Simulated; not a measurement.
C₂H₈OSi

```csv
atom,x (Å),y (Å),z (Å)
Si,-0.7472,-0.0289,0.7848
C,0.8685,-0.8767,1.2542
O,-1.0016,-0.0166,-0.8816
C,-0.1874,0.7139,-1.7731
H,0.8582,0.3263,-1.8139
H,-1.9208,-0.7737,1.3488
H,-0.7380,1.3904,1.3083
H,1.7474,-0.3423,0.8391
H,0.8897,-1.9209,0.8816
H,0.9817,-0.9026,2.3581
H,-0.1359,1.7978,-1.5115
H,-0.6144,0.6333,-2.7945
```

Level of theory: RKS PBE-D4/def2-SVP.

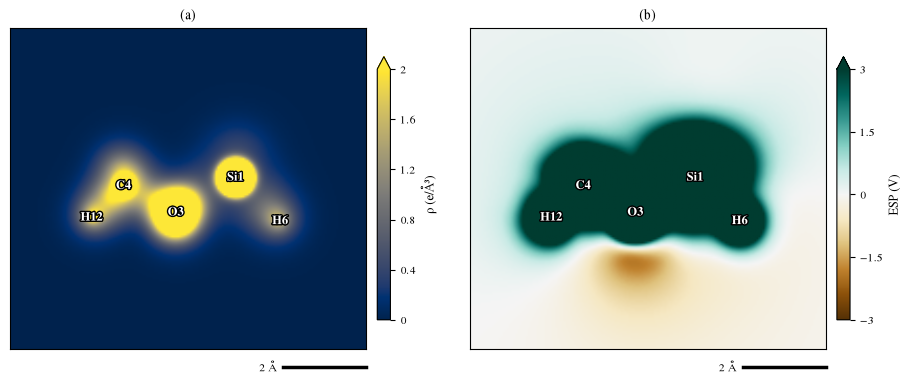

Figure 1. (a) electron density; (b) molecular electrostatic potential on the plane of atoms Si1, O3 and C4.

> Interpret the plot.

- The section cuts through Si, O, C and H sites.
- C–O (1.41 Å): ρ at the midpoint is about 2 e/Å³, with its minimum of 1.7 e/Å³ about 0.5 Å from C.
- Si–O (1.69 Å): ρ at the midpoint is about 1 e/Å³.
- C–H (1.11 Å): ρ is about 1.9 e/Å³ halfway.
- Si–H (1.50 Å): the density is about 0.76 e/Å³ at the midpoint.
- In this plane, outside the dense part of the molecule, the potential is most negative (−1.9 V) near O3.

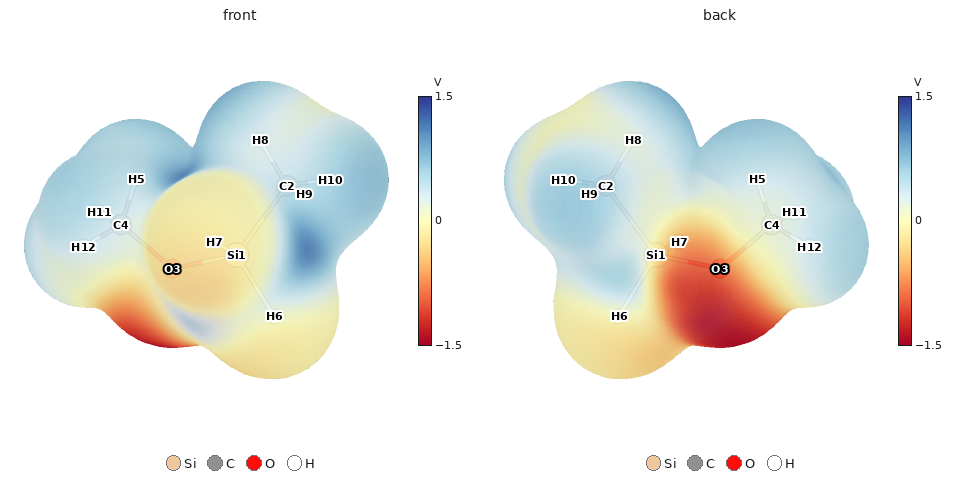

Figure 2. The molecular electrostatic potential painted on the density surface at 0.002 e/bohr³, seen from the front and from behind; red is negative and blue positive.

> Which sites attract a positive test charge, and which a negative one?

A positive charge is drawn to the negative regions and a negative charge to the positive ones. The most negative region (about −1.4 V) lies over O3, the most positive (about +1.1 V) over Si1. O3 is a likely acceptor of a hydrogen bond.

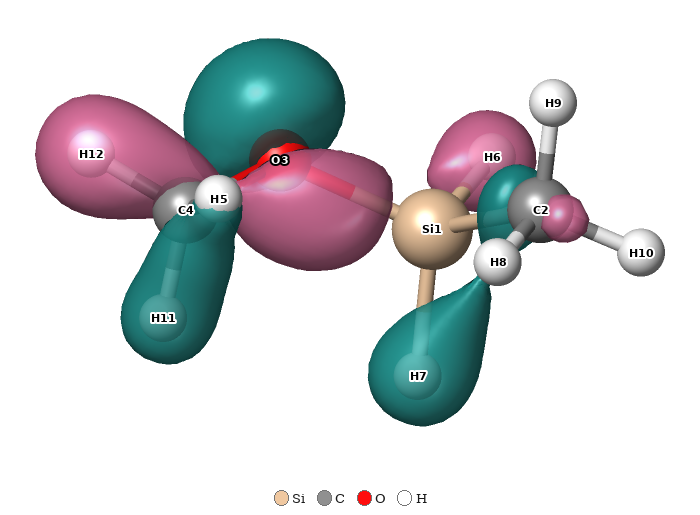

Figure 3. The HOMO−1 at ±0.15 Å⁻³ᐟ² (teal and pink are the two phases), seen from one side.

> What is the character of this orbital?

It lies mainly on O3 (about 50 %), Si1 (about 10 %), C4 (about 10 %) and H12 (about 5 %). Its energy is −6.87 eV.

Cost: the PBE-D4/def2-SVP relaxation behind this (12 atoms in its input) took 21 s of wall time on 2 threads of Arm Neoverse V2, with a peak memory of 0.13 GiB. Launch command: `dft run input.yaml --threads 2 --pin off --max-ram 3072MiB --backend cpu --events-out ev --progress --plain --runs-dir out`. The host was shared with other jobs. The program was a development build.
